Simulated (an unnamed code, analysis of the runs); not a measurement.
# Scatterers in a linear Zr chain, part 5 of 7

Which defect blocks the current most, and in which spin?

unnamed code; DFT PBE, plane waves, PAW; relaxation of a chain's period (the session's first sound run).

So far, conductance of the junction (G₀): step 5 (the open system, 13 atoms, defect S placed at the side …) 0.482. Also absolute moment (μB): step 2 (the relaxed wire) 0.545; step 3 (channels of the lead, other starting moments, k-mesh 1×1×32) 0.505.

### 7. The open system, 12 atoms, defect abrupt collinear domain wall

This step: DFT PBE, plane waves, PAW; transmission of a junction in a chain (unnamed code).

System of this step: linear Zr chain, abrupt collinear domain wall. The cell holds 12 atoms: 12 Zr. Cell: a = 7.500 Å, b = 7.500 Å, c = 30.462 Å, α = 90.0°, β = 90.0°, γ = 90.0°. Vacuum lies along a and b. The structure's axis is c.

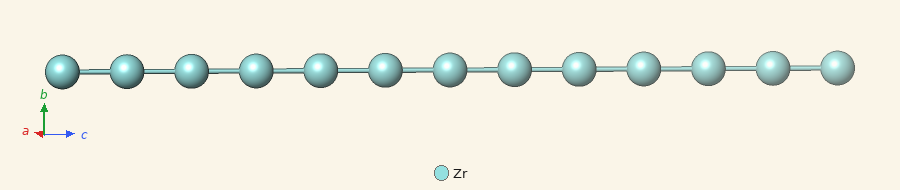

The cell of this step (zirconium light teal). Some periodic images of atoms are drawn too.

The transmission is computed for this geometry in the same way.

input.yaml reads:

```yaml
crystal:
  lattice:
    - [7.5, 0.0, 0.0]
    - [0.0, 7.5, 0.0]
    - [0.0, 0.0, 30.4623865615]
  atoms:
    - { symbol: Zr, position: [0.5, 0.5, 0.0], spin: 0.55 }
    - { symbol: Zr, position: [0.5, 0.5, 0.083333333], spin: 0.55 }
    - { symbol: Zr, position: [0.5, 0.5, 0.166666667], spin: 0.55 }
    - { symbol: Zr, position: [0.5, 0.5, 0.25], spin: 0.55 }
    - { symbol: Zr, position: [0.5, 0.5, 0.333333333], spin: 0.55 }
    - { symbol: Zr, position: [0.5, 0.5, 0.416666667], spin: 0.55 }
    - { symbol: Zr, position: [0.5, 0.5, 0.5], spin: -0.55 }
    - { symbol: Zr, position: [0.5, 0.5, 0.583333333], spin: -0.55 }
    - { symbol: Zr, position: [0.5, 0.5, 0.666666667], spin: -0.55 }
    - { symbol: Zr, position: [0.5, 0.5, 0.75], spin: -0.55 }
    - { symbol: Zr, position: [0.5, 0.5, 0.833333333], spin: -0.55 }
    - { symbol: Zr, position: [0.5, 0.5, 0.916666667], spin: -0.55 }
magnetization:
  spin_polarized: true
kpoints:
  mp_grid: { grid: [1, 1, 4] }
scf:
  occupations: { method: fermi_dirac, width: 0.05 }
hamiltonian:
  xc: pbe
output:
  transmission:
    e_range: [-2, 2]
    de: 0.035
    kmesh: [1, 1]
    reduced_basis: true
    leads: [[2, 3], [8, 9]]
  write_potential: true
  write_density: true
  volumetric_format: npy
```

The run is started by

```sh
> dft run input.yaml --threads 4 --pin off --max-ram 8192MiB --backend cpu --events-out ev --progress --plain --runs-dir out
```

Numbers of over 12 decimals in the logs are rounded to 6 here.

The program printed:

```text
[...]
Crystal: 12 atoms, lattice volume = 1713.509 Å³
Basis set: ecut = 420 eV, 33597 PW (Γ)
Bands: 91, of which v1, the nominal top of the filled ones, is band 72 counted from 1 (71 counted from 0)
Symmetry: 16 space group operations
[...]
k-points: 3 of 4
[...]
Starting moments: Σ|m| = 6.6 μB on 12 of 12 sites
Starting magnetic order: antiferromagnet; a translation exchanges its spin sublattices: spin-degenerate at every k-point
[...]
SCF iter   1: F=—  HF=-50157.899336 eV  |F-HF|=—  |Δ(HF+E_count)|=         —  Δρ=1.64e-2 (↑1.64e-2 ↓1.64e-2)  dr2=3.50e1  dr2_m=1.74e-1  M=0.000 μB ∫|m|=3.313 μB  β_m=0.30  ethr=3.10e-3  ⟨swp⟩=7.0  Hψ=919  notcnv=0
[...]
SCF iter  16: F=-50162.200162 eV  HF=-50162.200162 eV  |F-HF|=7.88e-9  |Δ(HF+E_count)|=   2.06e-8  Δρ=2.87e-7 (↑2.87e-7 ↓2.87e-7)  dr2=1.10e-8  dr2_m=4.64e-10  M=0.000 μB ∫|m|=5.273 μB  ethr=7.67e-12  ⟨swp⟩=16.0  Hψ=1115  notcnv=0
SCF 1 converged in 16 iterations: F = -50162.200162 eV  dr2 = 1.10e-8
[...]
transmission: 48 of 288 steps passed
transmission: 72 of 288 steps passed
[...]
transmission: 288 of 288 steps passed
[...]
SCF converged after 16 iterations
Magnetization: 0.0000 μB (72.0000 up, 72.0000 down)
Absolute magnetization: 5.2731 μB (∫|ρ↑−ρ↓|, with the PAW one-centre terms)
[...]
Per-site moments (μB) at R_I (Å): [(0.109592, 1.047145), (0.220345, 1.047145), (0.213574, 1.047145), (0.213574, 1.047145), (0.220345, 1.047145), (0.109592, 1.047145), (-0.109592, 1.047145), (-0.220345, 1.047145), (-0.213574, 1.047145), (-0.213574, 1.047145), (-0.220345, 1.047145), (-0.109592, 1.047145)]
Free energy (F): -50162.200162 eV
[...]
Internal energy: -50161.903990 eV  (E = F + TS)
E sigma→0 (E₀):  -50162.052076 eV
Entropy (-TS):   -0.296172 eV (-24.681 meV/atom)
Fermi energy:    -0.594261 eV
[...]
--- Band table (eV; the first three rows and the last of 6) ---
  k-point 0 ↑: bands = [... 68 lower, -0.8271, -0.6526, -0.5952, -0.5007, -0.4869, -0.4542, -0.4448, -0.4180, ... 15 higher]
  k-point 1 ↑: bands = [... 68 lower, -0.8269, -0.6681, -0.6681, -0.6547, -0.5943, -0.5869, -0.4565, -0.4389, ... 15 higher]
  k-point 2 ↑: bands = [... 68 lower, -0.9113, -0.9113, -0.8267, -0.6566, -0.5935, -0.4651, -0.4151, -0.3428, ... 15 higher]
  k-point 2 ↓: bands = [... 68 lower, -0.9113, -0.9113, -0.8267, -0.6566, -0.5935, -0.4651, -0.4151, -0.3428, ... 15 higher]
--- Transmission ---
  basis      : 497 plane waves across, 24 finite elements along
  points     : 1, standing for a mesh of 1 x 1
[...]
filled         : 5.6 meV over the level at which it is neutral
    channels       : 6.000000e0 up, 4.000000e0 down
[...]
filled         : 5.6 meV over the level at which it is neutral
    channels       : 4.000000e0 up, 6.000000e0 down
[...]
junction   : crystal 0 to crystal 1, 7.04 to 19.74 Å
    transmission   : 3.999428e0 up, 3.999430e0 down
[...]
conductance    : 5.5113e14 S/m² at 300 K (5.5722e14 on every other energy)
[...]
resistance     : 2.9821e-4 Ω µm² beyond half of each lead's own
```

Wall time 1.8 min (4 threads of Arm Neoverse V2, shared host); peak memory 3.2 GiB; 6.6 min of CPU time.

This step gave:

| Property | Result |
| --- | --- |
| energy at zero smearing | -50162.0521 eV |
| absolute moment | 5.273 μB |
| transmission at the energy nearest the Fermi level, spin up | 3.999 |
| transmission at the energy nearest the Fermi level, spin down | 3.999 |
| step of the lead's Hamiltonian | 21 meV |
| conductance of the junction | 4.001 G₀ |

The transmission by energy, zero at the Fermi level:

```tsv
energy (eV)	spin up	spin down
-2.0000	0.990	0.990
-1.7550	0.995	0.995
-1.5100	2.70	2.70
-1.2650	2.97	2.97
-0.9850	3.86	3.86
-0.7400	3.98	3.98
-0.4950	4.00	4.00
-0.2500	4.00	4.00
-0.0050	4.00	4.00
0.2400	5.68	5.68
0.4850	5.96	5.96
0.7650	5.99	5.99
1.0100	6.00	6.00
1.2550	5.99	5.99
1.5000	3.97	3.97
1.7450	3.87	3.87
```

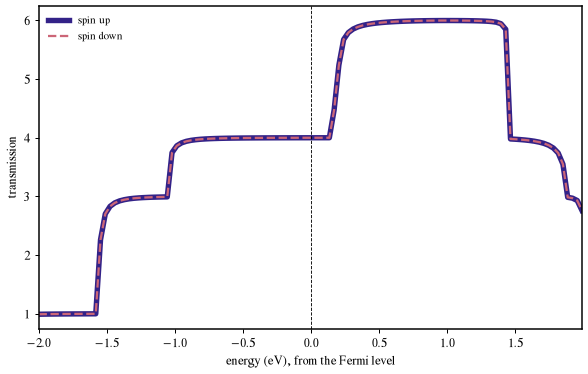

Transmission, plotted against energy.

Open channels of the lead against energy, zero at the Fermi level:

```tsv
energy (eV)	spin up	spin down
-2.000	1	1
-1.790	1	1
-1.615	3	1
-1.405	3	3
-1.195	4	3
-0.985	4	4
-0.810	4	4
-0.600	4	4
-0.390	4	4
-0.215	5	4
-0.005	6	4
0.205	6	6
0.415	6	6
0.590	6	6
0.800	6	6
1.010	6	6
1.185	6	6
1.395	6	6
1.605	4	6
1.815	4	4
```

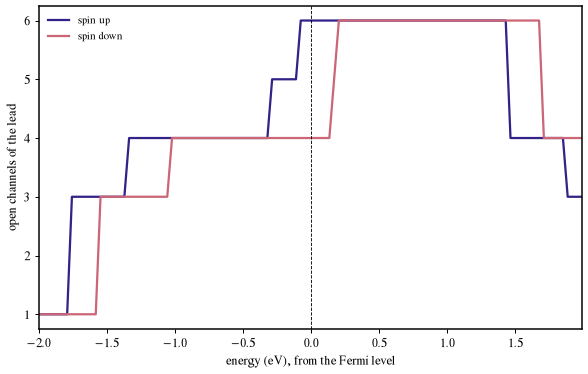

Open channels of the lead against energy.

Site moment by atom:

```tsv
atom	site moment (μB)
Zr1	0.110
Zr2	0.220
Zr3	0.214
Zr4	0.214
Zr5	0.220
Zr6	0.110
Zr7	-0.110
Zr8	-0.220
Zr9	-0.214
Zr10	-0.214
Zr11	-0.220
Zr12	-0.110
```

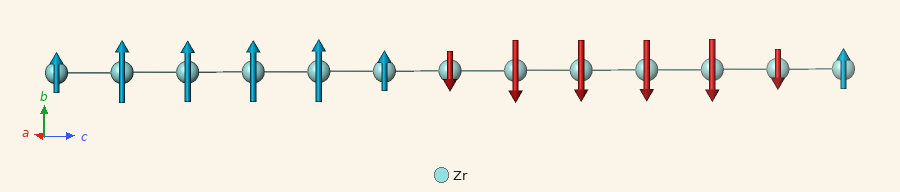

Site moment as arrows, the longest 0.220 μB. Up and down stand for the sign. Arrows give size and sign along the axis of quantisation, drawn up and down the page. The two directions have two colours. Some periodic images of atoms are drawn too.

The conductance is 4.00 G₀, with 6 spin-up and 4 spin-down channels open in the lead. The lead's Hamiltonian steps by 21.0 meV, which the program lets pass, though it counts in the error estimate.

### 8. Landauer integrals, 12 atoms

This step: Landauer integrals over the computed T(E), interpolated linearly between its energies (analysis of the runs above).

Numbers from this step:

- conductance at 300 K, interpolated from T(E): 4.001 G₀
- thermopower at 300 K: -0.3244 μV/K
- Lorenz number over L0: 1.007
- spin polarisation of the transmission: 0 %

T(E) held rigid; rough near sharp steps of T(E). Table of conductance at 300 K by shift of the leads' level:

```tsv
shift of the leads' level (eV)	conductance at 300 K (G₀)
-1.50	2.54
-1.25	2.97
-1.00	3.67
-0.75	3.98
-0.50	4.00
-0.25	4.00
0.00	4.00
0.25	5.55
0.50	5.96
0.75	5.99
1.00	6.00
1.25	5.99
1.50	4.20
```

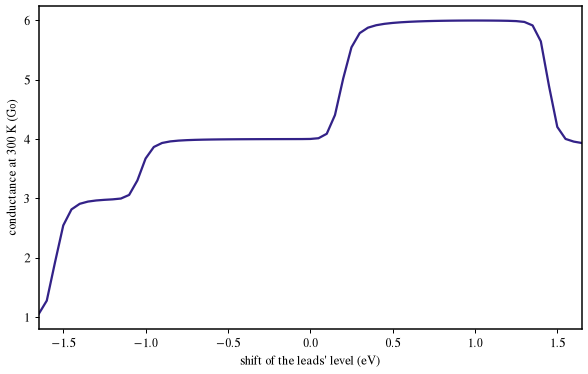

Conductance at 300 K, plotted against shift of the leads' level.

T(E) held rigid; rough near sharp steps of T(E). The thermopower at 300 K by shift of the leads' level:

```tsv
shift of the leads' level (eV)	thermopower at 300 K (μV/K)
-1.50	-24.8
-1.25	-0.486
-1.00	-11.3
-0.75	-0.237
-0.50	-0.0432
-0.25	-0.0128
0.00	-0.324
0.25	-9.86
0.50	-0.323
0.75	-0.0776
1.00	-0.00117
1.25	0.271
1.50	14.5
```

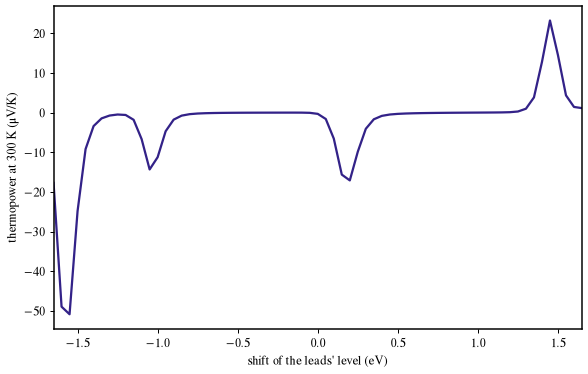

Thermopower at 300 K against shift of the leads' level.

The two levels move by half the bias each and T(E) is held rigid. Current from the zero-bias T(E) against bias:

```tsv
bias (V)	current from the zero-bias T(E) (μA)
0.000	0
0.100	31.0
0.200	62.2
0.300	94.0
0.400	128
0.500	164
0.600	201
0.700	239
0.800	278
0.900	316
1.000	355
1.100	393
1.200	432
1.300	471
1.400	509
1.500	548
1.600	586
1.700	625
1.800	664
1.900	702
2.000	740
```

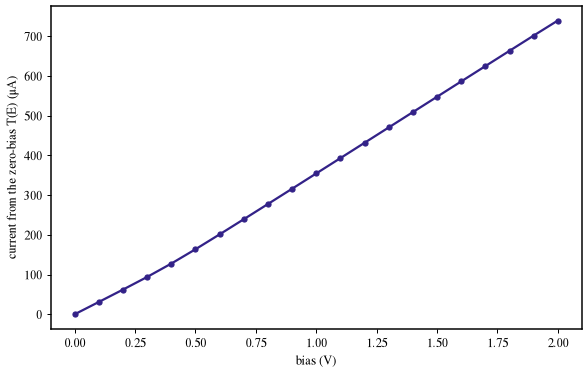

Current from the zero-bias T(E) against bias.

The thermopower is -0.324 μV/K. The Lorenz ratio is 1.01, where the Wiedemann-Franz law gives 1. Moving the level by up to 0.1 eV either way gives -6.6 to -0.014 μV/K.

(Part 5 of 7 ends here.)

[Logs are printed without paths, hosts, clocks, repeated set-up lines and the standing remarks that a program may print on its own settings, such as how far it seeks lower states.]

[Hosts, paths, dates, database ids (printed as entryN), source tags and the programs' standing remarks are cut or masked in the printed files.]
